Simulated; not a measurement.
Nudged elastic band of C₂H₆F (part 2 of 2)

The same run, continued: C₂H₆F, multiplicity 2; UKS PBE0/def2-SVP. It belongs to a series of runs on one base structure; here: band between the two ends.

Geometry of the input (Å):
```
H  -1.0661  -0.6592  0.1520
C  -0.6899  -1.4848  -0.4747
F  0.5762  -1.1938  -0.9050
C  0.7972  1.8381  0.6138
H  -1.3569  -1.6163  -1.3424
H  -0.6771  -2.4147  0.1170
H  0.4010  2.7243  0.1156
H  1.0604  1.8907  1.6717
H  0.9551  0.9158  0.0522
```

**Log, continued**
```
NEB iter  48: max|band force component| = 3.416e-1 eV/Å  barrier→ = 0.5298 eV  barrier← = 0.7585 eV  CI = image 3  Δτ_max = 0.1675 Å  (147 SCF iters)
NEB iter  49: max|band force component| = 7.337e-1 eV/Å  barrier→ = 0.5270 eV  barrier← = 0.7558 eV  CI = image 3  Δτ_max = 0.0903 Å  (133 SCF iters)
NEB iter  50: max|band force component| = 1.400e0 eV/Å  barrier→ = 0.5244 eV  barrier← = 0.7532 eV  CI = image 3  Δτ_max = 0.0437 Å  (136 SCF iters)
NEB iter  51: max|band force component| = 3.405e-1 eV/Å  barrier→ = 0.5233 eV  barrier← = 0.7520 eV  CI = image 3  Δτ_max = 0.0456 Å  (139 SCF iters)
NEB iter  52: max|band force component| = 9.086e-2 eV/Å  barrier→ = 0.5229 eV  barrier← = 0.7516 eV  CI = image 3  Δτ_max = 0.0349 Å  (122 SCF iters)
NEB iter  53: max|band force component| = 7.921e-2 eV/Å  barrier→ = 0.5227 eV  barrier← = 0.7515 eV  CI = image 3  Δτ_max = 0.0891 Å  (133 SCF iters)
NEB iter  54: max|band force component| = 6.660e-1 eV/Å  barrier→ = 0.5226 eV  barrier← = 0.7514 eV  CI = image 3  Δτ_max = 0.0412 Å  (132 SCF iters)
NEB iter  55: max|band force component| = 3.156e-1 eV/Å  barrier→ = 0.5225 eV  barrier← = 0.7513 eV  CI = image 3  Δτ_max = 0.0593 Å  (134 SCF iters)
NEB iter  56: max|band force component| = 7.558e-2 eV/Å  barrier→ = 0.5225 eV  barrier← = 0.7512 eV  CI = image 3  Δτ_max = 0.0357 Å  (136 SCF iters)
NEB iter  57: max|band force component| = 1.066e-1 eV/Å  barrier→ = 0.5225 eV  barrier← = 0.7512 eV  CI = image 3  Δτ_max = 0.0180 Å  (131 SCF iters)
NEB iter  58: max|band force component| = 2.553e-1 eV/Å  barrier→ = 0.5225 eV  barrier← = 0.7512 eV  CI = image 3  Δτ_max = 0.0090 Å  (132 SCF iters)
NEB iter  59: max|band force component| = 1.138e-1 eV/Å  barrier→ = 0.5225 eV  barrier← = 0.7512 eV  CI = image 3  Δτ_max = 0.0154 Å  (112 SCF iters)
the calculation of the forces begins
reference -4877.60406658 eV, -179.2486432879 hartree; 14, 13 occupied and 58, 59 virtual orbitals, 799 factors
799 factors; integrals over basis functions are off by at most 8.5e-4 eV
mean field evaluation 2176: about -4876.8309 eV, gradient 2.7e-1 eV
mean field -4876.85269208 eV, -179.2210307843 hartree, gradient 1.6e-5 eV, S^2 0.758451; 1 other end points of the search recorded, 0 dependent functions left out
the calculation of the forces begins
reference -4876.85271415 eV, -179.2210315956 hartree; 14, 13 occupied and 58, 59 virtual orbitals, 799 factors
NEB iter  60: max|band force component| = 4.618e-2 eV/Å  barrier→ = 0.5225 eV  barrier← = 0.7512 eV  CI = image 3  Δτ_max = 0.0000 Å  (252 SCF iters)
```

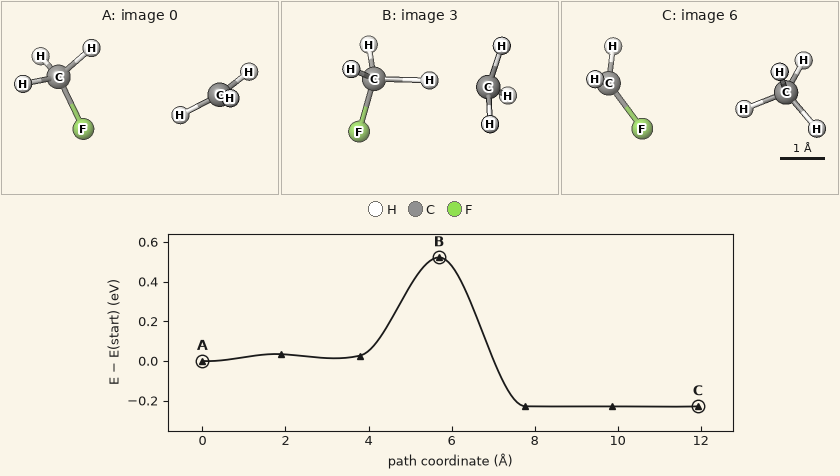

*Images of the last band (counted from 0; ball-and-stick, seen at a tilt) above the energy along the path; the line is a cubic interpolation that uses the forces.*

The highest image is number 3, 0.522 eV above the start and 0.751 eV above the end (the climbing image); the end lies 0.229 eV below the start. The path is 11.93 Å long. The band converged in 60 iterations.

```
Total energy: -4876.85271415 eV, -179.2210315956 hartree
Atom 0 at    -0.039468     0.028814    -0.075054 Å, force    -0.000065    -0.000521     0.000215 eV/Å
Atom 1 at    -0.467179    -1.143786    -0.471150 Å, force    -0.000510    -0.000232    -0.000422 eV/Å
Atom 2 at    -0.064906    -2.054067     0.439760 Å, force     0.000201     0.000171     0.000025 eV/Å
Atom 3 at     0.460578     1.216290     0.440489 Å, force     0.000221     0.000669     0.000553 eV/Å
Atom 4 at    -0.005754    -1.323100    -1.455085 Å, force     0.000030     0.000001     0.000003 eV/Å
Atom 5 at    -1.565394    -1.071568    -0.514899 Å, force     0.000028     0.000012     0.000050 eV/Å
Atom 6 at     0.030296     1.272775     1.446520 Å, force    -0.000158    -0.000121    -0.000134 eV/Å
Atom 7 at     1.547427     1.078053     0.431035 Å, force     0.000077     0.000136    -0.000133 eV/Å
Atom 8 at     0.104300     1.996689    -0.241517 Å, force     0.000176    -0.000115    -0.000158 eV/Å
Dipole moment:    -0.097413     0.190857    -0.212413 e Å
this run last wrote the band of iteration 60 to [file]
```

**The last band as extended XYZ (Å, eV, eV/Å)**
```
9
Properties=species:S:1:pos:R:3:forces:R:3 image=0 energy=-4877.37514
H    -1.0661   -0.6592    0.1520    0.0058  -0.0189  -0.0133
C    -0.6899   -1.4848   -0.4747   -0.0168   0.0028   0.0068
F     0.5762   -1.1938   -0.9050    0.0038   0.0062   0.0009
C     0.7972    1.8381    0.6138   -0.0009   0.0110   0.0129
H    -1.3569   -1.6163   -1.3424    0.0079   0.0024   0.0098
H    -0.6771   -2.4147    0.1170   -0.0009   0.0086  -0.0037
H     0.4010    2.7243    0.1156    0.0065  -0.0117   0.0032
H     1.0604    1.8907    1.6717   -0.0014  -0.0043  -0.0220
H     0.9551    0.9158    0.0522   -0.0039   0.0040   0.0053
9
Properties=species:S:1:pos:R:3:forces:R:3 image=1 energy=-4877.34067
H    -1.1811   -0.4837   -0.2263    0.0014  -0.0024  -0.0032
C    -0.6653   -1.4346   -0.4381   -0.0004   0.0017   0.0005
F     0.6630   -1.3130   -0.1406   -0.0011  -0.0027   0.0056
C     0.7556    1.7877    0.5332    0.0001  -0.0007  -0.0022
H    -0.7888   -1.6837   -1.5048    0.0021   0.0015   0.0026
H    -1.1135   -2.2356    0.1726   -0.0018   0.0021  -0.0002
H     0.4912    2.7891    0.8745   -0.0005  -0.0045   0.0033
H     0.7725    0.9490    1.2291    0.0031  -0.0002  -0.0098
H     1.0662    1.6249   -0.4993   -0.0029   0.0052   0.0035
9
Properties=species:S:1:pos:R:3:forces:R:3 image=2 energy=-4877.34749
H    -0.7176   -0.2615   -0.5781   -0.0095  -0.0071  -0.0160
C    -0.5890   -1.3518   -0.4816   -0.0503   0.0037  -0.0340
F     0.4400   -1.6139    0.3793    0.0256   0.0089   0.0049
C     0.6863    1.6987    0.5594    0.0431   0.0064   0.0053
H    -0.3676   -1.7826   -1.4717   -0.0014  -0.0104   0.0002
H    -1.5242   -1.7899   -0.0965    0.0153  -0.0307   0.0167
H     0.1901    2.0210    1.4755   -0.0090   0.0298  -0.0093
H     1.1941    0.7346    0.5324   -0.0154  -0.0303   0.0197
H     0.6878    2.3454   -0.3186    0.0016   0.0297   0.0125
9
Properties=species:S:1:pos:R:3:forces:R:3 image=3 energy=-4876.85269
H    -0.0395    0.0288   -0.0751   -0.0001  -0.0005   0.0002
C    -0.4672   -1.1438   -0.4712   -0.0005  -0.0002  -0.0004
F    -0.0649   -2.0541    0.4398    0.0002   0.0002   0.0000
C     0.4606    1.2163    0.4405    0.0002   0.0007   0.0006
H    -0.0058   -1.3231   -1.4551    0.0000   0.0000   0.0000
H    -1.5654   -1.0716   -0.5149    0.0000   0.0000   0.0001
H     0.0303    1.2728    1.4465   -0.0002  -0.0001  -0.0001
H     1.5474    1.0781    0.4310    0.0001   0.0001  -0.0001
H     0.1043    1.9967   -0.2415    0.0002  -0.0001  -0.0002
9
Properties=species:S:1:pos:R:3:forces:R:3 image=4 energy=-4877.60358
H     0.6142    0.3705    0.5540    0.0010   0.0009   0.0011
C    -0.9114   -1.9336   -0.9085   -0.0011  -0.0017  -0.0009
F     0.0936   -1.9776   -0.0428   -0.0003   0.0003  -0.0007
C     0.6678    1.4602    0.6732    0.0007   0.0002   0.0010
H    -0.6333   -1.6917   -1.9374   -0.0006  -0.0015  -0.0009
H    -1.8902   -1.7058   -0.4790   -0.0008  -0.0013  -0.0007
H     0.1610    1.7543    1.6020    0.0005   0.0015   0.0005
H     1.7195    1.7732    0.7180    0.0005   0.0016   0.0005
H     0.1787    1.9507   -0.1793    0.0002   0.0000   0.0000
9
Properties=species:S:1:pos:R:3:forces:R:3 image=5 energy=-4877.60404
H     0.7274    0.4952    0.2498   -0.0001   0.0001   0.0000
C    -0.9763   -2.0392   -0.7977   -0.0004  -0.0002   0.0002
F     0.3153   -1.8150   -0.5897   -0.0001   0.0002  -0.0003
C     0.7225    1.5335    0.6056    0.0000  -0.0002  -0.0001
H    -1.3697   -1.6671   -1.7469    0.0002  -0.0004  -0.0002
H    -1.5833   -2.1542    0.1037    0.0001   0.0000   0.0000
H    -0.3068    1.8420    0.8336    0.0001   0.0003   0.0001
H     1.3355    1.6141    1.5132    0.0000   0.0001   0.0001
H     1.1353    2.1907   -0.1715    0.0001   0.0001   0.0001
9
Properties=species:S:1:pos:R:3:forces:R:3 image=6 energy=-4877.60391
H     0.6705    0.6221   -0.0391   -0.0019   0.0058   0.0041
C    -0.9267   -2.0808   -0.6902    0.0148   0.0071  -0.0036
F     0.2340   -1.5882   -1.1060   -0.0182  -0.0076   0.0074
C     0.6838    1.5642    0.5244    0.0053  -0.0013  -0.0010
H    -1.8153   -1.6233   -1.1322    0.0015  -0.0008  -0.0006
H    -0.9136   -2.5365    0.3032    0.0016   0.0007  -0.0034
H    -0.0113    2.2796    0.0645    0.0013  -0.0017  -0.0001
H     0.3801    1.3783    1.5636    0.0022   0.0002  -0.0040
H     1.6985    1.9846    0.5121   -0.0066  -0.0024   0.0011
```

**Summary**

- outcome: converged
- highest image above the start: 0.522 eV
- highest image above the end: 0.751 eV
- hardware: 2 threads of AMD EPYC (Zen 3), 24 GiB of memory available, shared host
- wall time: 6 min (CPU time 11 min)
- peak memory: 0.19 GiB

**Notes**

Whether the highest image is a saddle point, and of what order, was not checked.
